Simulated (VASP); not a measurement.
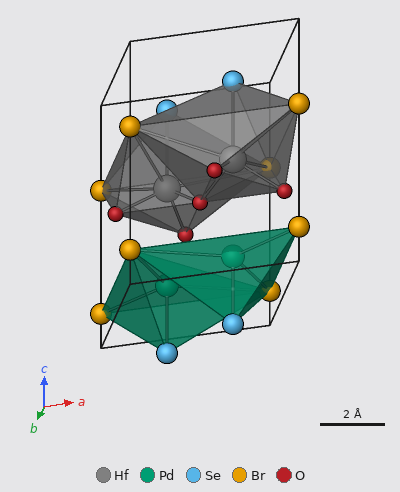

Figure 1. The structure as given in the input (polyhedral view of the cell of the calculation, seen at an oblique angle; polyhedra are completed across the faces of the cell).

# Band-structure run, with input and output: Hf₂Pd₂Se₂Br₂O₃ (part 1 of 2)

System: Hf₂Pd₂Se₂Br₂O₃ (11 atoms in the cell).
Method: Kohn-Sham DFT of a periodic cell, SCAN, VASP PAW PBE potentials, recommended, no spin polarisation (VASP 6.6.1).

The structure was built on a prototype by a generator; it need not be a known phase.

INCAR:
```
  ALGO = Normal
  EDIFF = 1E-7
  ENCUT = 520
  ISIF = 2
  ISMEAR = -1
  KPAR = 4
  LASPH = T
  LCHARG = F
  LMAXMIX = 4
  LMIXTAU = T
  LREAL = F
  LWAVE = F
  METAGGA = SCAN
  NBANDS = 53
  NELM = 100
  PREC = Accurate
  SIGMA = 0.05
```

KPOINTS:
```
k-points
0
Gamma
  6 6 3
```

KPOINTS_OPT:
```
path GMKGALHA,LM,KH
20
line-mode
reciprocal
 0.0000000000  0.0000000000  0.0000000000  G
 0.5000000000  0.0000000000  0.0000000000  M

 0.5000000000  0.0000000000  0.0000000000  M
 0.3333333333  0.3333333333  0.0000000000  K

 0.3333333333  0.3333333333  0.0000000000  K
 0.0000000000  0.0000000000  0.0000000000  G

 0.0000000000  0.0000000000  0.0000000000  G
 0.0000000000  0.0000000000  0.5000000000  A

 0.0000000000  0.0000000000  0.5000000000  A
 0.5000000000  0.0000000000  0.5000000000  L

 0.5000000000  0.0000000000  0.5000000000  L
 0.3333333333  0.3333333333  0.5000000000  H

 0.3333333333  0.3333333333  0.5000000000  H
 0.0000000000  0.0000000000  0.5000000000  A

 0.5000000000  0.0000000000  0.5000000000  L
 0.5000000000  0.0000000000  0.0000000000  M

 0.3333333333  0.3333333333  0.0000000000  K
 0.3333333333  0.3333333333  0.5000000000  H
```

POSCAR:
```
Hf2Pd2Se2Br2O3                          
1.0
    5.6703205961     -0.0001365465      0.0000000000
   -2.8352736278      4.9105719374      0.0000000000
    0.0000000000      0.0000000000      8.1730329840
  Hf              Pd              Se              Br              O             
     2     2     2     2     3
Direct
     0.3333310567349122    0.6666689432648399    0.5389105461726013
     0.6666689432650880    0.3333310567351599    0.5389105461726013
     0.3333141139118882    0.6666858860880741    0.1394061401296224
     0.6666858860881120    0.3333141139119258    0.1394061401296224
     0.3333197835648345    0.6666802164351578    0.8605934924762796
     0.6666802164351654    0.3333197835648423    0.8605934924762796
     0.0000000000000000    0.0000000000000000    0.1420569305582097
     0.0000000000000000    0.0000000000000000    0.6494980437434303
     0.5000000000000000    0.0000000000000000    0.4217873588776058
     0.0000000000000000    0.5000000000000000    0.4217873588776058
     0.5000000000000000    0.5000000000000000    0.4217899503861425
```

Launch command:
```bash
cat potpaw_PBE.64/Hf_pv/POTCAR potpaw_PBE.64/Pd/POTCAR potpaw_PBE.64/Se/POTCAR potpaw_PBE.64/Br/POTCAR potpaw_PBE.64/O/POTCAR > POTCAR
mpirun -np 4 vasp_std > vasp.out
```

OSZICAR:
```
N       E                     dE             d eps       ncg     rms          rms(c)
DAV:   1     0.332480859672E+03    0.33248E+03   -0.42304E+04  2756   0.148E+03
DAV:   2    -0.283875268039E+03   -0.61636E+03   -0.59321E+03  3175   0.346E+02
DAV:   3    -0.336000809855E+03   -0.52126E+02   -0.51259E+02  3299   0.924E+01
DAV:   4    -0.337094552828E+03   -0.10937E+01   -0.10872E+01  3280   0.141E+01
DAV:   5    -0.337124663968E+03   -0.30111E-01   -0.30060E-01  3387   0.213E+00    0.106E+02
DAV:   6    -0.313885529635E+03    0.23239E+02   -0.53063E+01  3127   0.400E+01    0.656E+01
DAV:   7    -0.313826512611E+03    0.59017E-01   -0.96926E+01  3225   0.525E+01    0.358E+01
DAV:   8    -0.301877022776E+03    0.11949E+02   -0.45586E+01  3128   0.256E+01    0.718E+00
DAV:   9    -0.302369174919E+03   -0.49215E+00   -0.40648E+00  2997   0.116E+01    0.320E+00
DAV:  10    -0.302093667624E+03    0.27551E+00   -0.11804E+00  3087   0.562E+00    0.243E+00
[... 82 further cycles ...]
DAV:   2    -0.834680476331E+04   -0.14488E+05     3012
DAV:   3    -0.946828389560E+04   -0.11215E+04     3003
DAV:   4    -0.949608045945E+04   -0.27797E+02     3176
DAV:   5    -0.949688727159E+04   -0.80681E+00     3048
DAV:   6    -0.949692558778E+04   -0.38316E-01     3320
DAV:   7    -0.949692678348E+04   -0.11957E-02     3128
DAV:   8    -0.949692683212E+04   -0.48638E-04     3344
DAV:   9    -0.949692683487E+04   -0.27532E-05     2568
DAV:  10    -0.949692683501E+04   -0.14238E-06     2232
DAV:  11    -0.949692683503E+04   -0.21726E-07     1901
```

Parts of OUTCAR:
```
EDIFF = 1E-7
   ENCUT = 520
   ISIF = 2
   ISMEAR = -1
   LASPH = T
   LREAL = F
   METAGGA = SCAN
   NELM = 100
   PREC = Accurate

 ion  position               nearest neighbor table
   1  0.333  0.667  0.539-   9 1.90  10 1.90  11 1.90   5 2.63   3 3.27   2 3.27   2 3.27   2 3.27

   2  0.667  0.333  0.539-   9 1.90  10 1.90  11 1.90   6 2.63   4 3.27   1 3.27   1 3.27   1 3.27

   3  0.333  0.667  0.139-   5 2.28   1 3.27   4 3.27   4 3.27   4 3.27
   4  0.667  0.333  0.139-   6 2.28   2 3.27   3 3.27   3 3.27   3 3.27
   5  0.333  0.667  0.861-   3 2.28   1 2.63
   6  0.667  0.333  0.861-   4 2.28   2 2.63
   7  0.000  0.000  0.142-
   8  0.000  0.000  0.649-
   9  0.500  0.000  0.422-   1 1.90   2 1.90
  10  0.000  0.500  0.422-   1 1.90   2 1.90
  11  0.500  0.500  0.422-   1 1.90   2 1.90

  LATTYP: Found a base centered orthorhombic cell.
 ALAT       =     5.6700852763
 B/A-ratio  =     1.7321458912
 C/A-ratio  =     1.4414303464

  Lattice vectors:

 A1 = (   5.6703205961,  -0.0001365465,   0.0000000000)
 A2 = (  -2.8352736278,   4.9105719374,   0.0000000000)
 A3 = (   0.0000000000,   0.0000000000,   8.1730329840)

Analysis of symmetry for initial positions (statically):
=====================================================================
 Subroutine PRICEL returns:
 Original cell was already a primitive cell.

 Routine SETGRP: Setting up the symmetry group for a
 base centered orthorhombic supercell.

 Subroutine GETGRP returns: Found  4 space group operations
 (whereof  4 operations were pure point group operations)
 out of a pool of  8 trial point group operations.

The static configuration has the point symmetry C_2v.

Analysis of symmetry for dynamics (positions and initial velocities):
=====================================================================
 Subroutine PRICEL returns:
 Original cell was already a primitive cell.

 Routine SETGRP: Setting up the symmetry group for a
 base centered orthorhombic supercell.

 Subroutine GETGRP returns: Found  4 space group operations
 (whereof  4 operations were pure point group operations)
 out of a pool of  8 trial point group operations.

The dynamic configuration has the point symmetry C_2v.

 Subroutine INISYM returns: Found  4 space group operations
 (whereof  4 operations are pure point group operations),
 and found     1 'primitive' translations

----------------------------------------------------------------------------------------

                                     Primitive cell

  volume of cell :     227.5710

  direct lattice vectors                    reciprocal lattice vectors
     5.670320596 -0.000136547  0.000000000     0.176359323  0.101826619  0.000000000
    -2.835273628  4.910571937  0.000000000     0.000004904  0.203645098  0.000000000
     0.000000000  0.000000000  8.173032984     0.000000000  0.000000000  0.122353599

  length of vectors
     5.670320598  5.670316860  8.173032984     0.203644964  0.203645098  0.122353599

  position of ions in fractional coordinates (direct lattice)
     0.333331057  0.666668943  0.538910546
     0.666668943  0.333331057  0.538910546
     0.333314114  0.666685886  0.139406140
     0.666685886  0.333314114  0.139406140
     0.333319784  0.666680216  0.860593492
     0.666680216  0.333319784  0.860593492
     0.000000000  0.000000000  0.142056931
     0.000000000  0.000000000  0.649498044
     0.500000000  0.000000000  0.421787359
     0.000000000  0.500000000  0.421787359
     0.500000000  0.500000000  0.421789950

  ion indices of the primitive-cell ions
   primitive index   ion index
                 1           1
                 2           2
                 3           3
                 4           4
                 5           5
                 6           6
                 7           7
                 8           8
                 9           9
                10          10
                11          11

----------------------------------------------------------------------------------------

 KPOINTS: k-points

Automatic generation of k-mesh.
 Grid dimensions read from file:
 generate k-points for:    6    6    3

 Generating k-lattice:

  Cartesian coordinates                     Fractional coordinates (reciprocal lattice)
     0.029393221  0.016971103  0.000000000     0.166666667  0.000000000  0.000000000
     0.000000817  0.033940850  0.000000000     0.000000000  0.166666667  0.000000000
     0.000000000  0.000000000  0.040784533     0.000000000  0.000000000  0.333333333

  Length of vectors
     0.033940827  0.033940850  0.040784533

  Shift w.r.t. Gamma in fractional coordinates (k-lattice)
     0.000000000  0.000000000  0.000000000

 Subroutine IBZKPT returns following result:
 ===========================================

 Found     26 irreducible k-points:

 Following reciprocal coordinates:
            Coordinates               Weight
  0.000000  0.000000  0.000000      1.000000
  0.166667  0.000000  0.000000      4.000000
  0.333333 -0.000000  0.000000      4.000000
  0.500000  0.000000  0.000000      2.000000
  0.166667  0.166667  0.000000      2.000000
  0.333333  0.166667  0.000000      4.000000
  0.500000  0.166667  0.000000      4.000000
 -0.333333  0.166667  0.000000      4.000000
 -0.166667  0.166667  0.000000      2.000000
  0.333333  0.333333  0.000000      2.000000
  0.500000  0.333333  0.000000      4.000000
 -0.333333  0.333333  0.000000      2.000000
  0.500000  0.500000  0.000000      1.000000
  0.000000  0.000000  0.333333      2.000000
  0.166667  0.000000  0.333333      8.000000
  0.333333 -0.000000  0.333333      8.000000
  0.500000  0.000000  0.333333      4.000000
  0.166667  0.166667  0.333333      4.000000
  0.333333  0.166667  0.333333      8.000000
  0.500000  0.166667  0.333333      8.000000
 -0.333333  0.166667  0.333333      8.000000
 -0.166667  0.166667  0.333333      4.000000
  0.333333  0.333333  0.333333      4.000000
  0.500000  0.333333  0.333333      8.000000
 [... further k-points ...]
   k-points           NKPTS =     26   k-points in BZ     NKDIM =     26   number of bands    NBANDS=     53
   number of dos      NEDOS =    301   number of ions     NIONS =     11
   total plane-waves  NPLWV = 112896
   dimension x,y,z NGX =    42 NGY =   42 NGZ =   64
   dimension x,y,z NGXF=    84 NGYF=   84 NGZF=  128
   ions per type =               2   2   2   2   3
   NGX,Y,Z   is equivalent  to a cutoff of  12.31, 12.31, 13.02 a.u.
   NGXF,Y,Z  is equivalent  to a cutoff of  24.63, 24.63, 26.04 a.u.
 SYSTEM =  unknown system
   PREC   = accura    normal or accurate (medium, high low for compatibility)
   ISTART =      0    job   : 0-new  1-cont  2-samecut
   ICHARG =      2    charge: 1-file 2-atom 10-const
   ISPIN  =      1    spin polarized calculation?
   LNONCOLLINEAR =      F non collinear calculations
   LSORBIT =      F    spin-orbit coupling
   LASPH  =      T    aspherical Exc in radial PAW
   ENCUT  =  520.0 eV  38.22 Ry    6.18 a.u.  10.54 10.54 15.20*2*pi/ulx,y,z
   NELM   =    100;   NELMIN=  2; NELMDL= -5     # of ELM steps
   EDIFF  = 0.1E-06   stopping-criterion for ELM
   LREAL  =      F    real-space projection
   EDIFFG = 0.1E-05   stopping-criterion for IOM
   NSW    =      0    number of steps for IOM
   IBRION =     -1    ionic relax: 0-MD 1-quasi-New 2-CG
   NFREE  =      0    steps in history (QN), initial steepest desc. (CG)
   ISIF   =      2    stress and relaxation
   ISYM   =      2    0-nonsym 1-usesym 2-fastsym
   POTIM  = 0.5000    time-step for ionic-motion
   TEBEG  =    0.0;   TEEND  =   0.0 temperature during run
   PSTRESS=    0.0 pullay stress
   NELECT =      84.0000    total number of electrons
   NUPDOWN=      -1.0000    fix difference up-down
   EMIN   =  10.00;   EMAX   =-10.00  energy-range for DOS
   EFERMI =   0.00;   METHOD = LEGACY
   ISMEAR =    -1;   SIGMA  =   0.05  broadening in eV -4-tet -1-fermi 0-gaus
   EFERMI_NEDOS =   21; number of points for ismear=-14 and -15
   IALGO  =     38    algorithm
   IMIX   =      4    mixing-type and parameters
     AMIX     =   0.40;   BMIX     =  1.00
     AMIX_MAG =   1.60;   BMIX_MAG =  1.00
  volume/ion in A,a.u.               =      20.69       139.61
  Fermi-wavevector in a.u.,A,eV,Ry     =   1.174345  2.219190 18.763600  1.379086
  Thomas-Fermi vector in A             =   2.310743
   LORBIT       =      0    0 simple, 1 ext, 2 COOP (PROOUT), +10 PAW based schemes
   METAGGA = SCAN    functional components
   LHFCALC =     F    Hartree Fock is set to
   AEXX    =    0.0000 exact exchange contribution
   IVDW    =     0    specifies the selected vdW correction
   LEPSILON=     F    determine dielectric tensor
   LRPA    =     F    only Hartree local field effects (RPA)
 non-spin polarized calculation
  energy-cutoff  :      520.00
  volume of cell :      227.57
 maximum number of plane-waves:      6158
   NGX = 21   NGY = 21   NGZ = 31

 number of electron      84.0000024 magnetization

 Free energy of the ion-electron system (eV)
  ---------------------------------------------------
  ext. energy  EPLUGINS =         0.00000000
  ---------------------------------------------------
  free energy    TOTEN  =      -302.57101236 eV

  energy without entropy =     -302.48016509  energy(sigma->0) =     -302.52558873

 E-fermi :   2.7761     XC(G=0): -10.2973     alpha+bet : -9.2260

 val. band max:        2.7524021529   @ k =  -0.1667   0.1667   0.0000
 cond. band min:       2.7767724433   @ k =   0.1667   0.1667   0.0000
 fundamental gap:      0.0243702905
 Fermi energy:         2.7760573377

 k-point     1 :       0.0000    0.0000    0.0000
  band No.  band energies     occupation
      1     -29.3633      2.00000
      2     -29.3629      2.00000
      3     -29.0282      2.00000
      4     -28.8076      2.00000
      5     -28.7676      2.00000
      6     -28.7674      2.00000
      7     -17.1113      2.00000
      8     -16.6004      2.00000
      9     -16.5999      2.00000
     10     -12.2902      2.00000
     11     -11.3907      2.00000
     12     -11.0638      2.00000
     13      -9.9929      2.00000
     14      -3.2898      2.00000
     15      -2.9587      2.00000
     16      -2.9582      2.00000
     17      -2.8399      2.00000
     18      -2.5515      2.00000
     19      -2.5508      2.00000
     20      -2.1669      2.00000
     21      -1.9228      2.00000
     22      -1.9220      2.00000
     23      -1.3443      2.00000
     24      -0.9593      2.00000
     25      -0.9583      2.00000
     26      -0.1937      2.00000
     27      -0.1932      2.00000
     28      -0.0199      2.00000
     29       0.0056      2.00000
     30       0.0056      2.00000
     31       0.3039      2.00000
     32       0.8770      2.00000
     33       0.8771      2.00000
     34       0.8981      2.00000
     35       1.3186      2.00000
     36       1.3192      2.00000
     37       1.4078      2.00000
     38       1.4088      2.00000
     39       1.8280      2.00000
     40       2.7046      1.61360
     41       2.7047      1.61289
     42       2.8028      0.73893
     43       3.1371      0.00146
     44       3.1377      0.00144
     45       4.4375      0.00000
     46       4.7699      0.00000
     47       4.7702      0.00000
```

Time and hardware: the SCAN band structure behind this (11 atoms in its input) took 16 min (wall time) on 4 MPI ranks of Intel Xeon 6975P-C (Granite Rapids). The host was shared, so the time is rough.
